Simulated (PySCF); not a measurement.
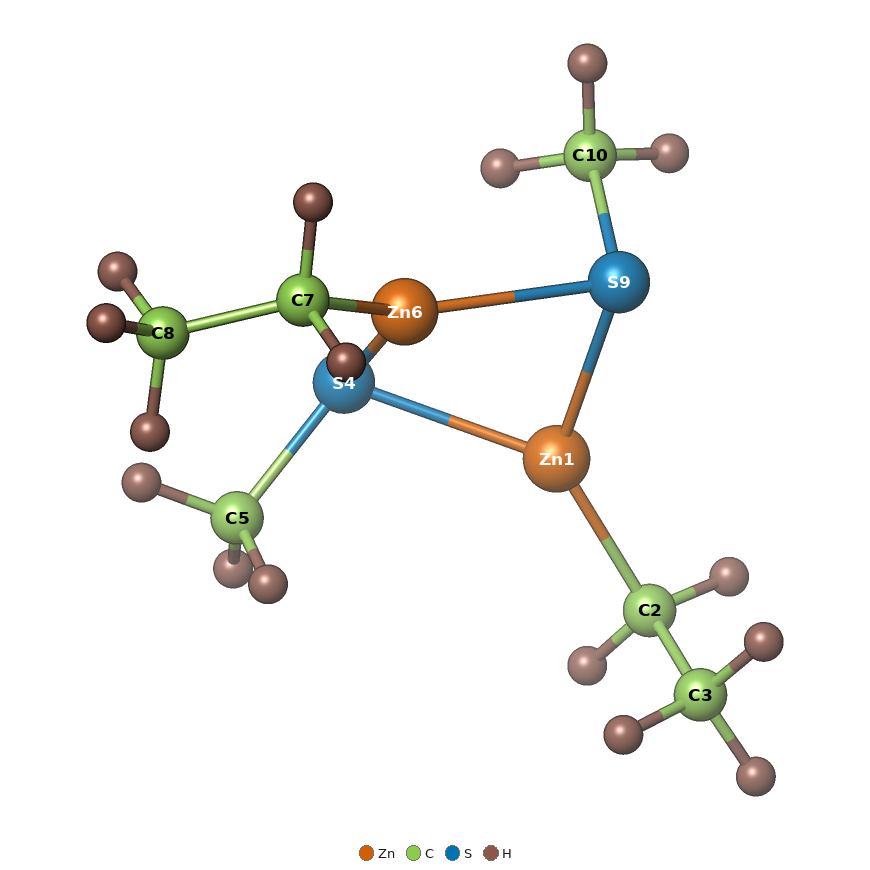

Atoms fade into the background with distance from the viewer. Computed geometry: PBE0-D3(BJ)/def2-SVP optimisation. No frequency run is at hand to confirm it as a minimum.

**How is the 4-membered ring Zn1–S4–Zn6–S9 puckered?**

It is puckered (butterfly). The Cremer–Pople amplitude Q is 0.68 Å.

**Give the torsion angles round the ring, beginning with the bond from its second to its third atom.**

32°, −32°, 32°, −32°.

Run time: the PBE0-D3(BJ)/def2-SVP geometry optimisation behind this (26 atoms in its input) took 7.6 min (wall time) on 2 threads of AMD EPYC 9R45, with a peak memory of 2.1 GiB. The host was shared with other jobs, which can slow a run.
